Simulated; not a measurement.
# Dielectric response of GaP (110) films, part 2 of 3

Wanted: ε of zincblende GaP (110) by finite fields on slabs, and the band edges against the vacuum where run.

Plane-wave DFT, PBE, built-in PAW (the session's first sound run).

So far, gap on the k-mesh (eV): step 2 (relaxing the film, 10 atoms, units 5) 0.972; step 8 (relaxing in the field, 10 atoms, field -0.05 V/Å) 0.971; step 10 (relaxing the film, 16 atoms, units 8) 1.10; step 11 (single point on the relaxed film, 16 atoms, units 8) 1.10; step 12 (single point, 16 atoms, units 8, field 0.05 V/Å) 1.07.

### Step 13. Single point, 16 atoms, units 8, field -0.05 V/Å

input.yaml

```yaml
crystal:
  lattice:
    - [3.85373196, 0.0, 0.0]
    - [0.0, 5.45, 0.0]
    - [0.0, 0.0, 31.4880618511]
  atoms:
    - { symbol: Ga, position: [0.5, 0.5569301825, 0.2956298501] }
    - { symbol: P, position: [0.0, 0.7677959492, 0.2753658881] }
    - { symbol: Ga, position: [0.0, -0.0164902981, 0.3417495364] }
    - { symbol: P, position: [0.5, 0.2366900149, 0.3452733139] }
    - { symbol: Ga, position: [0.5, 0.4878326305, 0.4077191595] }
    - { symbol: P, position: [0.0, 0.7415788355, 0.405806473] }
    - { symbol: Ga, position: [0.0, -0.0132721668, 0.4682514044] }
    - { symbol: P, position: [0.5, 0.2389351961, 0.4694796695] }
    - { symbol: Ga, position: [0.5, 0.4867278078, 0.5317485842] }
    - { symbol: P, position: [0.0, 0.7389351785, 0.5305203415] }
    - { symbol: Ga, position: [0.0, -0.012167431, 0.592280834] }
    - { symbol: P, position: [0.5, 0.2415787752, 0.594193536] }
    - { symbol: Ga, position: [0.5, 0.4835095763, 0.6582504491] }
    - { symbol: P, position: [0.0, 0.7366899123, 0.6547266985] }
    - { symbol: Ga, position: [0.0, 0.0569300324, 0.7043701524] }
    - { symbol: P, position: [0.5, 0.2677958046, 0.7246341095] }
kpoints:
  mp_grid: { grid: [8, 6, 1] }
hamiltonian:
  xc: pbe
scf:
  occupations: { method: fixed }
  convergence: { dr2_threshold: 1.0e-10 }
efield:
  axis: 3
  dipole_correction: true
  ramp_position: 0.97
  ramp_width: 0.06
  amplitude: -0.05
output:
  write_potential: true
  write_density: true
  volumetric_format: npy
```

Command:

```
$ dft run input.yaml --threads 4 --pin off --max-ram 8192MiB --backend cpu --events-out ev --progress --plain --runs-dir out
```

Elapsed: 53 s, on 4 threads of Arm Neoverse V2, shared host; peak memory 2.1 GiB.

The dipole is -0.0866 e·Å, and the gap on the mesh 1.072 eV.

### Step 14. Response with the atoms held, 16 atoms, units 8

This step: plane-wave DFT, PBE, built-in PAW; response to a field along the normal, atoms held.

Local field over the applied field, running mean. From the potentials at -0.05 and 0.05 V/Å; running mean over 1.927 Å, taken twice. The local field over applied field by z:

```csv
z (Å),local field over applied field
4,0.999
5,0.990
6,0.933
7,0.738
8,0.417
9,0.161
10,0.0792
11,0.0844
12,0.0890
13,0.0878
14,0.0895
15,0.0917
16,0.0921
17,0.0908
18,0.0882
19,0.0883
20,0.0885
21,0.0787
22,0.101
23,0.271
24,0.588
25,0.859
26,0.973
27,0.996
```

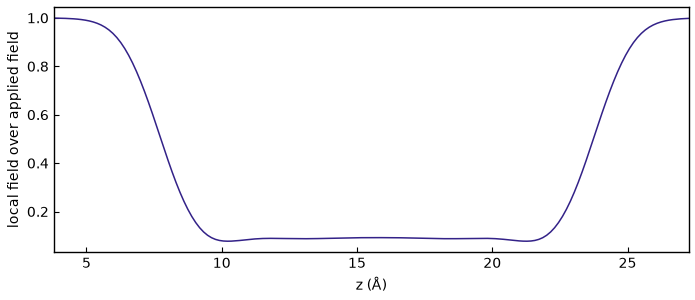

Local field over applied field against z.

The induced dipole is that of a conductor 14.93 Å thick.

### Step 15. Relaxation, 24 atoms, units 12

This step: plane-wave DFT, PBE, built-in PAW.

System of this step: GaP (110), 12 units. The cell holds 24 atoms: 12 Ga and 12 P. Its edges and angles: a = 3.854 Å, b = 5.450 Å, c = 39.196 Å, α = 90.0°, β = 90.0°, γ = 90.0°. It derives from GaP (zincblende GaP). Vacuum lies along c.

input.yaml

```yaml
crystal:
  lattice:
    - [3.85373196, 0.0, 0.0]
    - [0.0, 5.45, 0.0]
    - [0.0, 0.0, 39.1955257661]
  atoms:
    - { symbol: Ga, position: [0.5, 0.5, 0.229618045] }
    - { symbol: P, position: [0.0, 0.75, 0.229618045] }
    - { symbol: Ga, position: [0.0, 0.0, 0.2787784005] }
    - { symbol: P, position: [0.5, 0.25, 0.2787784005] }
    - { symbol: Ga, position: [0.5, 0.5, 0.3279387559] }
    - { symbol: P, position: [0.0, 0.75, 0.3279387559] }
    - { symbol: Ga, position: [0.0, 0.0, 0.3770991114] }
    - { symbol: P, position: [0.5, 0.25, 0.3770991114] }
    - { symbol: Ga, position: [0.5, 0.5, 0.4262594668] }
    - { symbol: P, position: [0.0, 0.75, 0.4262594668] }
    - { symbol: Ga, position: [0.0, 0.0, 0.4754198223] }
    - { symbol: P, position: [0.5, 0.25, 0.4754198223] }
    - { symbol: Ga, position: [0.5, 0.5, 0.5245801777] }
    - { symbol: P, position: [0.0, 0.75, 0.5245801777] }
    - { symbol: Ga, position: [0.0, 0.0, 0.5737405332] }
    - { symbol: P, position: [0.5, 0.25, 0.5737405332] }
    - { symbol: Ga, position: [0.5, 0.5, 0.6229008886] }
    - { symbol: P, position: [0.0, 0.75, 0.6229008886] }
    - { symbol: Ga, position: [0.0, 0.0, 0.6720612441] }
    - { symbol: P, position: [0.5, 0.25, 0.6720612441] }
    - { symbol: Ga, position: [0.5, 0.5, 0.7212215995] }
    - { symbol: P, position: [0.0, 0.75, 0.7212215995] }
    - { symbol: Ga, position: [0.0, 0.0, 0.770381955] }
    - { symbol: P, position: [0.5, 0.25, 0.770381955] }
kpoints:
  mp_grid: { grid: [8, 6, 1] }
hamiltonian:
  xc: pbe
scf:
  occupations: { method: fixed }
  convergence: { dr2_threshold: 1.0e-09 }
efield:
  axis: 3
  dipole_correction: true
  ramp_position: 0.97
  ramp_width: 0.06
relax:
  f_tol: 0.003
  max_steps: 100
output:
  write_potential: true
  write_density: true
  volumetric_format: npy
```

It took 7.4 min on 4 threads; peak memory 2.9 GiB.

Step by step:

```csv
step,energy less that of the first step (eV),largest force component (eV/Å)
1,0.0000,1.4856
2,-0.9930,0.8414
3,-1.3645,0.2563
4,-1.4167,0.0806
5,-1.4186,0.0061
6,-1.4186,0.0023
```

The run keeps the 2 symmetry operations that it works with, so distortions that break them were not tested.

The atoms that moved most (Å):

```csv
atom,dx,dy,dz,length
Ga1,0.000,0.331,0.247,0.413
Ga23,0.000,0.331,-0.247,0.413
P2,0.000,0.119,-0.389,0.407
P24,0.000,0.119,0.389,0.407
Ga3,0.000,-0.069,-0.225,0.235
Ga21,0.000,-0.069,0.225,0.235
P20,0.000,-0.024,0.133,0.136
P6,0.000,-0.024,-0.133,0.136
```

Running mean over 1.927 Å of the planar mean; the ramp of the sawtooth is left out. Table of electron's electrostatic potential energy less the highest filled level by z:

```csv
z (Å),electron's electrostatic potential energy less the highest filled level (eV)
5.0,5.22
7.5,2.84
10.0,-3.89
12.5,-3.47
15.0,-3.55
17.5,-3.47
20.0,-3.51
22.5,-3.58
25.0,-3.51
27.5,-3.42
30.0,-3.22
32.5,4.92
35.0,5.22
```

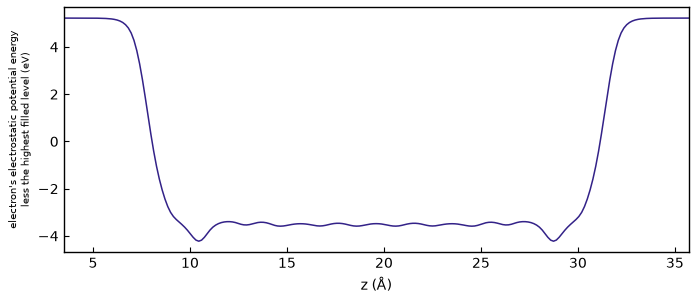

Electron's electrostatic potential energy less the highest filled level against z.

The relaxation took 6 steps and lowered the energy by 1.4 eV; the largest force on the free atoms ends at 0.0023 eV/Å.

The gap is 1.08 eV, with the valence edge 5.22 eV and the conduction edge 4.14 eV under the upper vacuum level.

### Step 16. Comparing the runs

Times are for 4 threads of Arm Neoverse V2, shared host. Results by setting:

```csv
no.,units,gap by band count (eV),"ionisation energy, upper face (eV)","electron affinity, upper face (eV)",time,memory (GiB)
1,5,0.9722,5.257,4.285,83 s,1.2
2,8,1.099,5.233,4.135,3.3 min,1.8
3,12,1.083,5.220,4.137,7.4 min,2.9
```

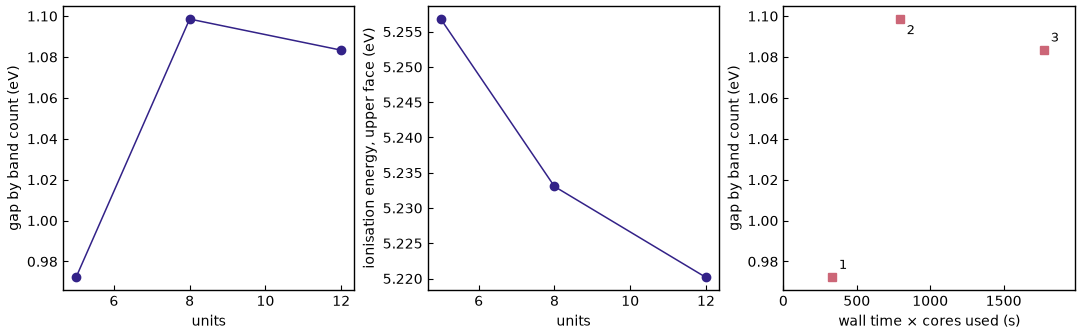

The series as plots; the last panel sets the first result against cost, with the runs numbered as in the table.

The valence density, planar mean (5) oscillates, so the rows of the table below give means over windows of 2 Å about each position, cut where the curve ends. Its maxima inside the range that stand out by 2 % of the span (Å: e/Å³): 9.3: 0.938, 10.9: 0.977, 12.9: 0.976, 14.9: 0.977, 16.4: 0.938. Its minima: 10.0: 0.245, 11.9: 0.190, 13.9: 0.190, 15.7: 0.245.

The runs together. Table of valence density, planar mean by z; means over each step:

```csv
z (Å),5 (e/Å³),8 (e/Å³),12 (e/Å³)
4,5.1e-6,6.0e-6,7.2e-6
6,0.00144,0.00168,0.00201
8,0.125,0.136,0.153
10,0.588,0.594,0.596
12,0.423,0.414,0.418
14,0.424,0.455,0.449
16,0.502,0.433,0.438
18,0.0791,0.448,0.439
20,6.3e-4,0.424,0.436
22,2.3e-6,0.460,0.437
24,0,0.0618,0.435
```

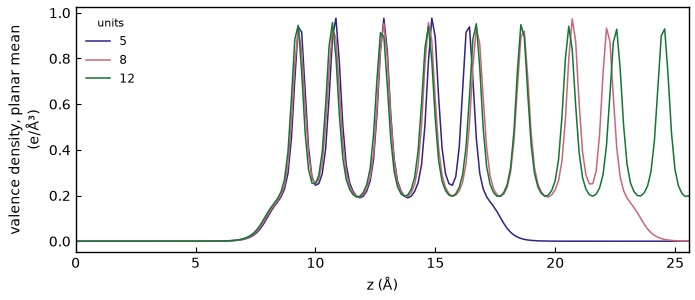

Valence density, planar mean, plotted against z.

### Step 17. The relaxed film, single point, 24 atoms, units 12

input.yaml

```yaml
crystal:
  lattice:
    - [3.85373196, 0.0, 0.0]
    - [0.0, 5.45, 0.0]
    - [0.0, 0.0, 39.1955257661]
  atoms:
    - { symbol: Ga, position: [0.5, 0.5607893207, 0.2359191941] }
    - { symbol: P, position: [0.0, 0.7717989862, 0.2196943071] }
    - { symbol: Ga, position: [0.0, -0.0126880592, 0.2730468654] }
    - { symbol: P, position: [0.5, 0.2405134967, 0.2757872582] }
    - { symbol: Ga, position: [0.5, 0.491737028, 0.3259164583] }
    - { symbol: P, position: [0.0, 0.7455238383, 0.3245365341] }
    - { symbol: Ga, position: [0.0, -0.0096831238, 0.3747857465] }
    - { symbol: P, position: [0.5, 0.2426083497, 0.3754850353] }
    - { symbol: Ga, position: [0.5, 0.4914523729, 0.4252904011] }
    - { symbol: P, position: [0.0, 0.7435246377, 0.4249412967] }
    - { symbol: Ga, position: [0.0, -0.0088486209, 0.4749093729] }
    - { symbol: P, position: [0.5, 0.2432721004, 0.4751456294] }
    - { symbol: Ga, position: [0.5, 0.4911513709, 0.5250906228] }
    - { symbol: P, position: [0.0, 0.7432720928, 0.5248543749] }
    - { symbol: Ga, position: [0.0, -0.0085476506, 0.5747095949] }
    - { symbol: P, position: [0.5, 0.2435246141, 0.5750587074] }
    - { symbol: Ga, position: [0.5, 0.4903168328, 0.6252142491] }
    - { symbol: P, position: [0.0, 0.74260831, 0.6245149688] }
    - { symbol: Ga, position: [0.0, -0.0082630375, 0.6740835397] }
    - { symbol: P, position: [0.5, 0.2455237754, 0.6754634687] }
    - { symbol: Ga, position: [0.5, 0.4873118436, 0.7269531292] }
    - { symbol: P, position: [0.0, 0.740513412, 0.7242127464] }
    - { symbol: Ga, position: [0.0, 0.0607892209, 0.7640808069] }
    - { symbol: P, position: [0.5, 0.2717988887, 0.7803056922] }
kpoints:
  mp_grid: { grid: [8, 6, 1] }
hamiltonian:
  xc: pbe
scf:
  occupations: { method: fixed }
  convergence: { dr2_threshold: 1.0e-09 }
efield:
  axis: 3
  dipole_correction: true
  ramp_position: 0.97
  ramp_width: 0.06
output:
  eigenvalues: true
  dos: { projected: true, e_range: [-7, 7] }
  write_potential: true
  write_density: true
  volumetric_format: npy
checkpoint:
  write: end12.run
  compress: false
  write_wavefunctions: false
```

Run time: 1.8 min. Hardware: 4 threads; peak memory 3.6 GiB.

Running mean over 1.927 Å of the planar mean; the ramp of the sawtooth is left out. Electron's electrostatic potential energy less the highest filled level against z:

```csv
z (Å),electron's electrostatic potential energy less the highest filled level (eV)
4,5.22
6,5.18
8,0.226
10,-3.89
12,-3.40
14,-3.46
16,-3.50
18,-3.50
20,-3.51
22,-3.51
24,-3.52
26,-3.50
28,-3.62
30,-3.22
32,4.03
34,5.22
```

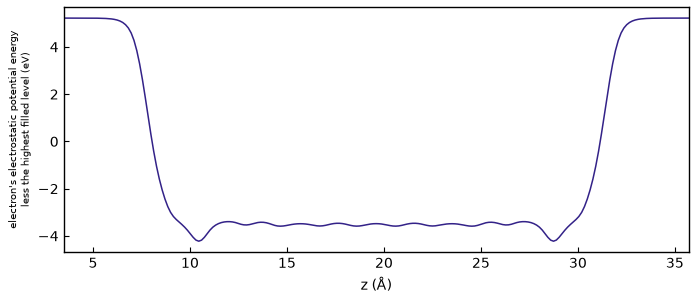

Electron's electrostatic potential energy less the highest filled level, plotted against z.

The gap is 1.08 eV, with the valence edge 5.22 eV and the conduction edge 4.14 eV under the upper vacuum level.

### Step 18. Atoms held, 24 atoms, units 12, field 0.05 V/Å

input.yaml: that of step 17 with these lines changed.

```diff
@@ -36,3 +36,3 @@
   occupations: { method: fixed }
-  convergence: { dr2_threshold: 1.0e-09 }
+  convergence: { dr2_threshold: 1.0e-10 }
 efield:
@@ -42,5 +42,4 @@
   ramp_width: 0.06
+  amplitude: 0.05
 output:
-  eigenvalues: true
-  dos: { projected: true, e_range: [-7, 7] }
   write_potential: true
@@ -48,5 +47 @@
   volumetric_format: npy
-checkpoint:
-  write: end12.run
-  compress: false
-  write_wavefunctions: false
```

It took 1.9 min on 4 threads; peak memory 3.6 GiB.

The dipole is 0.128 e·Å, and the gap on the mesh 1.031 eV.

### Step 19. Single point, 24 atoms, units 12, field -0.05 V/Å

input.yaml: that of step 18 with these lines changed.

```diff
@@ -42,3 +42,3 @@
   ramp_width: 0.06
-  amplitude: 0.05
+  amplitude: -0.05
 output:
```

It took 1.9 min on 4 threads; peak memory 3.6 GiB; 7.7 min of CPU time.

The dipole is -0.128 e·Å, and the gap on the mesh 1.031 eV.

### Step 20. Response with the atoms held, 24 atoms, units 12

This step: plane-wave DFT, PBE, built-in PAW; response to a field along the normal, atoms held.

Local field over the applied field, running mean. From the potentials at -0.05 and 0.05 V/Å; running mean over 1.927 Å, taken twice. The local field over applied field by z:

```csv
z (Å),local field over applied field
5.0,0.988
7.5,0.564
10.0,0.0785
12.5,0.0886
15.0,0.0927
17.5,0.0930
20.0,0.0933
22.5,0.0929
25.0,0.0911
27.5,0.0895
30.0,0.124
32.5,0.801
```

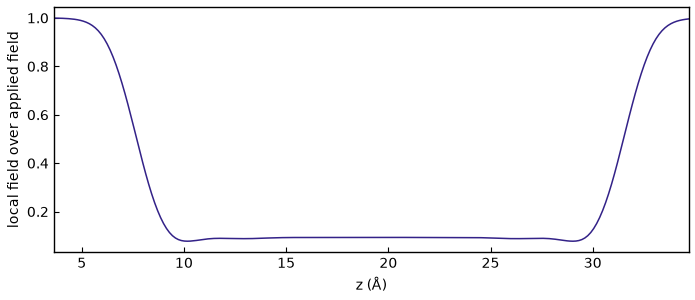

Local field over applied field, plotted against z.

The induced dipole is that of a conductor 22.02 Å thick.

### Step 21. Field on, atoms free, 24 atoms, units 12, field 0.05 V/Å

This step: plane-wave DFT, PBE, built-in PAW.

The same pair of relaxations in the field for this thickness.

input.yaml: that of step 19 with these lines changed.

```diff
@@ -42,3 +42,6 @@
   ramp_width: 0.06
-  amplitude: -0.05
+  amplitude: 0.05
+relax:
+  f_tol: 0.0006
+  max_steps: 70
 output:
```

It took 3.6 min on 4 threads; peak memory 2.9 GiB.

Hardly anything moved in the relaxation; the energy changed by under 0.2 meV an atom.

The relaxation took 3 steps and lowered the energy by 5.7e-5 eV; the largest force on the free atoms ends at 4.1e-4 eV/Å.

The dipole is 0.130 e·Å, and the gap on the mesh 1.041 eV.

### Step 22. Field on, atoms free, 24 atoms, units 12, field -0.05 V/Å

input.yaml: that of step 21 with these lines changed.

```diff
@@ -42,3 +42,3 @@
   ramp_width: 0.06
-  amplitude: 0.05
+  amplitude: -0.05
 relax:
```

It took 3.7 min on 4 threads; peak memory 2.9 GiB.

Hardly anything moved in the relaxation; the energy changed by under 0.2 meV an atom.

The relaxation took 3 steps and lowered the energy by 5.7e-5 eV; the largest force on the free atoms ends at 4.1e-4 eV/Å.

The dipole is -0.130 e·Å, and the gap on the mesh 1.041 eV.

### Step 23. Response with the atoms relaxed, 24 atoms, units 12

This step: plane-wave DFT, PBE, built-in PAW; response to a field along the normal, atoms relaxed.

Numbers from this step:

| Quantity | Value |
| --- | --- |
| equivalent conductor thickness p/(ε₀AE) | 22.40 Å |
| inner field over outer field | 0.07739 |
| local ε in the middle | 12.92 |

Local field over the applied field, running mean. From the potentials at -0.05 and 0.05 V/Å; running mean over 1.927 Å, taken twice. The local field over applied field by z:

```csv
z (Å),local field over applied field
5.0,0.988
7.5,0.569
10.0,0.0400
12.5,0.0852
15.0,0.0744
17.5,0.0749
20.0,0.0778
22.5,0.0790
25.0,0.0708
27.5,0.0816
30.0,0.102
32.5,0.793
```

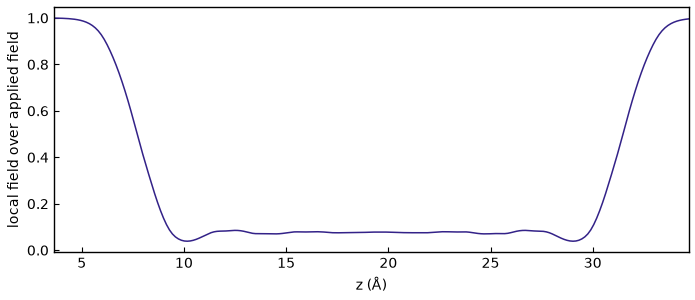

Local field over applied field against z.

The induced dipole is that of a conductor 22.40 Å thick.

### Step 24. Electronic ε from the series

This step: plane-wave DFT, PBE, built-in PAW; permittivity from the thickness series, atoms held.

Each added layer adds t(1 − 1/ε) to the dipole term, so the slope against thickness gives ε without a choice of where the film ends.

This step gave:

- slope: 0.9065
- intercept of the fit: 2.101 Å
- ε of the interior: 10.69

The equivalent conductor thickness by distance between the outer atoms:

```csv
distance between the outer atoms (Å),equivalent conductor thickness (Å)
8.26,9.59
14.15,14.9
21.97,22.0
```

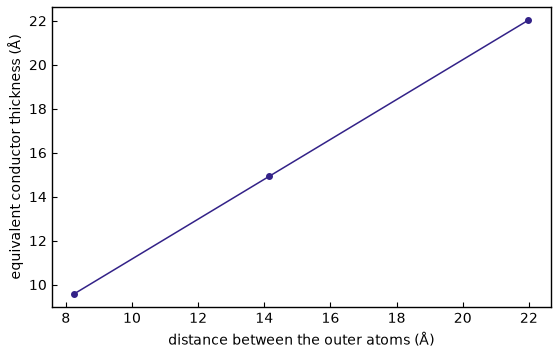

Equivalent conductor thickness, plotted against distance between the outer atoms.

By hand, from the thinnest and the thickest film: slope = (22.018 − 9.588) / (21.973 − 8.260) = 0.906, so ε = 1/(1 − 0.906) = 10.7.

### Step 25. Static ε from the series

This step: plane-wave DFT, PBE, built-in PAW; permittivity from the thickness series, atoms relaxed.

The same fit for the relaxed films. The nearer its slope lies to 1, the more ε hangs on small errors.

This step gave:

- slope: 0.9224
- intercept of the fit: 2.128 Å
- ε of the interior: 12.88

Table of equivalent conductor thickness by distance between the outer atoms:

```csv
distance between the outer atoms (Å),equivalent conductor thickness (Å)
8.26,9.75
21.97,22.4
```

By hand, from the thinnest and the thickest film: slope = (22.396 − 9.748) / (21.973 − 8.261) = 0.922, so ε = 1/(1 − 0.922) = 12.9. One nm of such a film has the capacitance of 3.9/12.9 = 0.30 nm of SiO₂ (its equivalent oxide thickness).

### Step 26. The bulk crystal

This step: plane-wave DFT, PBE, built-in PAW.

System of this step: zincblende GaP. The structure is cubic, space group F-43m (No. 216). The conventional cell has a = 5.450 Å, b = 5.450 Å, c = 5.450 Å, α = 90.00°, β = 90.00°, γ = 90.00°. Nearest to Ga lie 4 P at 2.36 Å. P has 4 Ga at 2.36 Å nearest. Farther neighbours are not listed.

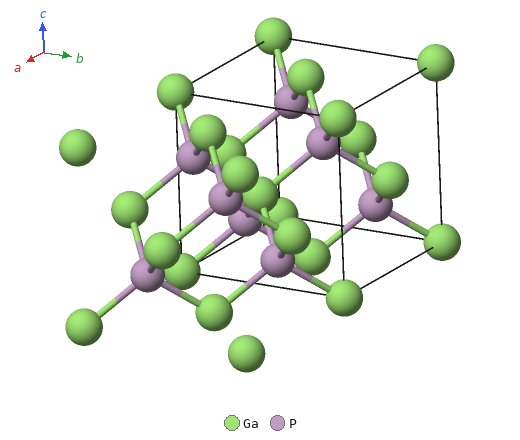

The cell of this step (gallium green, phosphorus pink). Bonds to atoms that aren't drawn are left out. 2×1×1 conventional cells are drawn. Some periodic images of atoms are drawn too.

Band edges are better read in the bulk than in a thin slab, where confinement and surface states shift them. The bulk run gives them against its mean potential.

input.yaml

```yaml
crystal:
  lattice:
    - [0.0, 2.725, 2.725]
    - [2.725, 0.0, 2.725]
    - [2.725, 2.725, 0.0]
  atoms:
    - { symbol: Ga, position: [0.0, 0.0, 0.0] }
    - { symbol: P, position: [0.25, 0.25, 0.25] }
kpoints:
  mp_grid: { grid: [10, 10, 10] }
  band_path: { path: [VBM, CBM], npoints: 1 }
hamiltonian:
  xc: pbe
scf:
  occupations: { method: fixed }
  convergence: { dr2_threshold: 1.0e-09 }
output:
  eigenvalues: true
checkpoint:
  write: bulk.run
  compress: false
  write_wavefunctions: false
```

Run time: 1.4 s. Hardware: 4 threads; peak memory 0.31 GiB.

This step gave:

- gap on the k-mesh: 1.605 eV
- gap along the path: 1.592 eV
- smallest direct gap along the path: 1.831 eV
- gap, the smaller of path and mesh: 1.592 eV

The gap is 1.59 eV.

(Continued in part 3 of 3.)

[Logs are printed without paths, hosts, clocks, repeated set-up lines and the standing remarks that a program may print on its own settings, such as how far it seeks lower states.]

[Hosts, paths, dates, database ids (printed as entryN), source tags and the programs' standing remarks are cut or masked in the printed files.]

[Maps of the electrostatic potential energy from the program leave out the sawtooth potential of an applied field or a dipole correction, so their vacuum need not be flat; planar profiles and work functions include it.]
